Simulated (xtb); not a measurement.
# AlNH4SO (SMILES [NH2][Al]([OH])[SH]): GFN1-xTB

What is the vertical singlet–triplet gap of AlNH4SO at GFN1-xTB? 

The calculation is run with xtb 6.7.1.

16 further runs of the same task are left out: 16 set aside as unsound or not needed.

### Step 1. The system as given

The species is AlNH4SO (8 atoms), meant as a singlet with charge 0. SMILES: `[NH2][Al]([OH])[SH]`. The coordinates come from a PBE0-D4/def2-TZVP relaxation. This is one conformer, not always the lowest.

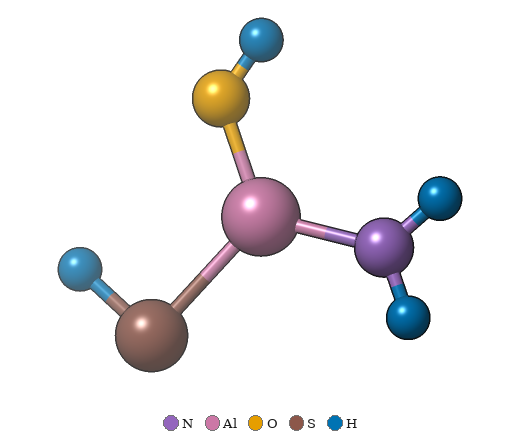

Viewed from a chosen angle; nitrogen purple, aluminium pink, oxygen amber, sulfur brown, hydrogen blue.

### Step 2. Energy and gradient at GFN1-xTB

The input, start.xyz:

```xyz
8

N     -0.448900     1.481100     0.151700
Al    -0.001700    -0.212600    -0.028900
O      1.598400    -0.763100    -0.074000
S     -1.566000    -1.717100    -0.210400
H      0.192800     2.250800     0.241800
H     -1.398500     1.814200     0.179400
H      2.372300    -0.208400    -0.005300
H     -0.656100    -2.701900    -0.310000
```

The run is started by

```
$ xtb --gfn 1 --grad --json -P 1 -- start.xyz | tee run.log
```

The log of the run (excerpt; [...] marks lines left out):

```text
* xtb version 6.7.1
[...]
          :  # basis functions                  36          :
[...]
          :  # electrons                        24          :
[...]
          :  Hamiltonian                  GFN1-xTB          :
[...]
          :  net charge                          0          :
          :  unpaired electrons                  0          :
[...]
   *** convergence criteria satisfied after 9 iterations ***
[...]
         ::                     SUMMARY                     ::
         :::::::::::::::::::::::::::::::::::::::::::::::::::::
         :: total energy             -15.171806189623 Eh    ::
         :: gradient norm              0.035957537850 Eh/a0 ::
         :: HOMO-LUMO gap              4.511664570318 eV    ::
         ::.................................................::
         :: SCC energy               -15.268310496692 Eh    ::
         :: -> electrostatic           0.078091630431 Eh    ::
         :: repulsion energy           0.098787803708 Eh    ::
         :: dispersion energy         -0.002283496639 Eh    ::
         :: halogen bond corr.         0.000000000000 Eh    ::
         :: add. restraining           0.000000000000 Eh    ::
         :: total charge               0.000000000000 e     ::
         :::::::::::::::::::::::::::::::::::::::::::::::::::::
[...]
        12        2.0000           -0.3888296             -10.5806 (HOMO)
        13                         -0.2230290              -6.0689 (LUMO)
[...]
     #   Z sym  total        # sym  WBO       # sym  WBO       # sym  WBO
 ---------------------------------------------------------------------------
     1   7 N    3.061 --     2 Al   1.118     5 H    0.908     6 H    0.905
     2  13 Al   3.684 --     4 S    1.279     3 O    1.145     1 N    1.118
     3   8 O    2.085 --     2 Al   1.145     7 H    0.849
     4  16 S    2.340 --     2 Al   1.279     8 H    0.919
     5   1 H    0.957 --     1 N    0.908
     6   1 H    0.957 --     1 N    0.905
     7   1 H    0.879 --     3 O    0.849
     8   1 H    0.978 --     4 S    0.919
 ---------------------------------------------------------------------------
[...]
          | TOTAL ENERGY              -15.171806189623 Eh   |
          | GRADIENT NORM               0.035957537850 Eh/α |
          | HOMO-LUMO GAP               4.511664570318 eV   |
           -------------------------------------------------
[...]
```

Standard error:

```text
normal termination of xtb
```

Run time: 0.043 s. Hardware: 1 thread of Intel Xeon Platinum 8488C (Sapphire Rapids), shared host.

### Step 3. The triplet, same level

The input, geom.xyz:

```xyz
8

N     -0.44890     1.48110     0.15170
Al    -0.00170    -0.21260    -0.02890
O      1.59840    -0.76310    -0.07400
S     -1.56600    -1.71710    -0.21040
H      0.19280     2.25080     0.24180
H     -1.39850     1.81420     0.17940
H      2.37230    -0.20840    -0.00530
H     -0.65610    -2.70190    -0.31000
```

The run is started by

```
$ xtb geom.xyz --gfn 1 -u 2 --grad --json --parallel 1 > out.txt
```

The log of the run (excerpt; [...] marks lines left out):

```text
* xtb version 6.7.1
[...]
          :  # basis functions                  36          :
[...]
          :  # electrons                        24          :
[...]
          :  Hamiltonian                  GFN1-xTB          :
[...]
          :  net charge                          0          :
          :  unpaired electrons                  2          :
[...]
   *** convergence criteria satisfied after 16 iterations ***
[...]
         ::                     SUMMARY                     ::
         :::::::::::::::::::::::::::::::::::::::::::::::::::::
         :: total energy             -14.983034480096 Eh    ::
         :: gradient norm              0.134125754111 Eh/a0 ::
         :: HOMO-LUMO gap              1.965508474655 eV    ::
         ::.................................................::
         :: SCC energy               -15.079538787165 Eh    ::
         :: -> electrostatic           0.072563067047 Eh    ::
         :: repulsion energy           0.098787803708 Eh    ::
         :: dispersion energy         -0.002283496639 Eh    ::
         :: halogen bond corr.         0.000000000000 Eh    ::
         :: add. restraining           0.000000000000 Eh    ::
         :: total charge               0.000000000000 e     ::
         :::::::::::::::::::::::::::::::::::::::::::::::::::::
[...]
        13        1.0000           -0.2184627              -5.9447 (HOMO)
        14                         -0.1462316              -3.9792 (LUMO)
[...]
     #   Z sym  total        # sym  WBO       # sym  WBO       # sym  WBO
 ---------------------------------------------------------------------------
     1   7 N    2.996 --     6 H    0.933     5 H    0.931     2 Al   0.712
                             4 S    0.389
     2  13 Al   2.898 --     3 O    1.109     4 S    0.933     1 N    0.712
     3   8 O    2.037 --     2 Al   1.109     7 H    0.861
     4  16 S    2.310 --     8 H    0.934     2 Al   0.933     1 N    0.389
     5   1 H    0.971 --     1 N    0.931
     6   1 H    0.967 --     1 N    0.933
     7   1 H    0.921 --     3 O    0.861
     8   1 H    1.000 --     4 S    0.934
 ---------------------------------------------------------------------------
[...]
          | TOTAL ENERGY              -14.983034480096 Eh   |
          | GRADIENT NORM               0.134125754111 Eh/α |
          | HOMO-LUMO GAP               1.965508474655 eV   |
           -------------------------------------------------
[...]
```

Standard error:

```text
normal termination of xtb
```

Wall time 0.047 s (1 thread of Intel Xeon Platinum 8488C (Sapphire Rapids), shared host).

### Step 4. Outcome

Level: GFN1-xTB.

| quantity | value |
| --- | --- |
| singlet: total energy | -15.17181 Eh |
| singlet: dipole moment | 3.22 D |
| singlet: HOMO energy | -10.58 eV |
| singlet: LUMO energy | -6.07 eV |
| singlet: HOMO–LUMO gap | 4.51 eV |
| singlet: dispersion energy | -6.00 kJ/mol |
| singlet: largest force on an atom | 1.416 eV/Å |
| triplet: total energy | -14.98303 Eh |
| triplet: dipole moment | 4.72 D |
| triplet: HOMO energy (partly filled) | -5.94 eV |
| triplet: LUMO energy | -3.98 eV |
| triplet: dispersion energy | -6.00 kJ/mol |
| triplet: largest force on an atom | 4.699 eV/Å |
| vertical energy of the triplet above the singlet | 5.137 eV |

The method runs without spin polarisation, so open shells lack the exchange term that lowers high spin: such gaps come out too high and can have the wrong sign. The largest force (singlet) is 1.42 eV/Å: the shape isn't a stationary point for this species at this level. At this shape the triplet lies 5.14 eV (118 kcal/mol) above the singlet. Mulliken charges (triplet) run from -0.64 on O3 to +0.32 on H7.
